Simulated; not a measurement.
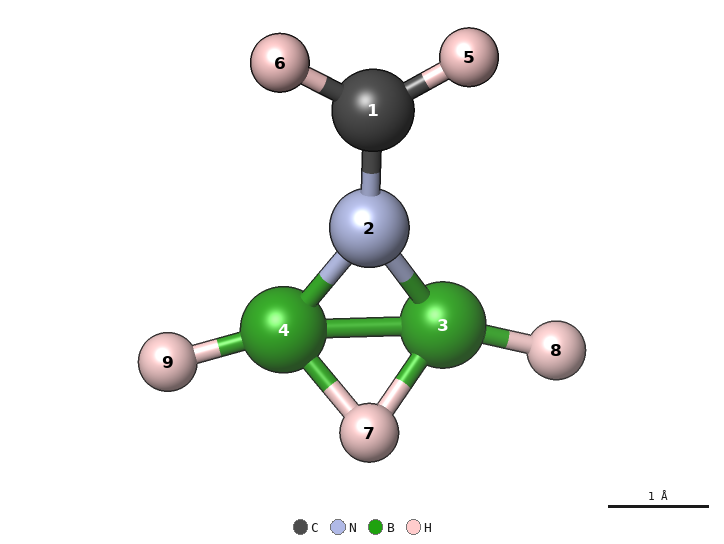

Orthographic view with a scale bar. The computed structure is the end point of a PBE-D4/def2-SVP optimisation. No frequency run is at hand to confirm it as a minimum.

Reconstruct the coordinates (Å) as seen: x to the right, y up, z towards the viewer, origin at the mean of the atomic positions.

```xyz
9
CH5B2N
C    0.05   1.41   0.73
N    0.02   0.23   0.17
B    0.75  -0.74  -0.65
B   -0.84  -0.79  -0.44
H    1.01   1.94   0.83
H   -0.88   1.88   1.08
H    0.01  -1.82  -0.31
H    1.88  -1.00  -0.95
H   -2.00  -1.11  -0.46
```

Time and hardware: a run of the calculation behind this (9 atoms in its input) took 25 s on 2 threads of Intel Xeon Platinum 8259CL. The host was shared, so the time is rough. The program was a development build.
